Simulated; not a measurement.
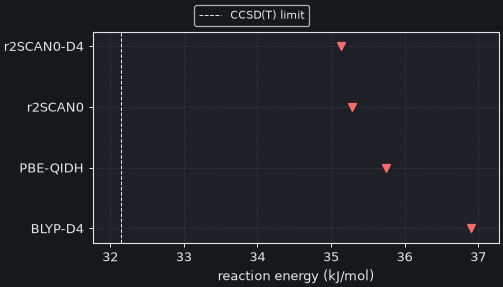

Electronic reaction energy of HfH₄O₄ ([OH][Hf]([OH])([OH])[OH]) + CH₄AlFS ([CH3][Al]([F])[SH]) → CH₆HfO₃ ([CH3][Hf]([OH])([OH])[OH]) + AlH₂SOF ([OH][Al]([F])[SH]) (SMILES in brackets) at several levels (functionals in def2-TZVPP unless a basis is named), isolated molecules at PBE0-D4 triple-zeta geometries, minima by their frequencies, no zero-point or thermal terms. The line is frozen-core CCSD(T) at the basis limit (MP2 extrapolated from triple and quadruple zeta, plus CCSD(T) less MP2 in a smaller set). PBE-QIDH holds a correlation term that converges slowly with the basis, so part of the distance to the limit is basis error. No dispersion term is added to r2SCAN0 and PBE-QIDH. Core potentials past Kr.

Which level comes closest to the line (CCSD(T) limit), and which misses most?

Answer. Closest r2SCAN0-D4 (35.1 kJ/mol), against 32.1 kJ/mol; farthest BLYP-D4 (36.9 kJ/mol).

What range do the values span, the line included?

Answer. From 32.1 kJ/mol (CCSD(T) limit) to 36.9 kJ/mol (BLYP-D4).

Caveats: outer-core shells are correlated without core-valence functions, which makes the correlated values less sure; spin-orbit coupling is left out, and with Hf it can shift these values.
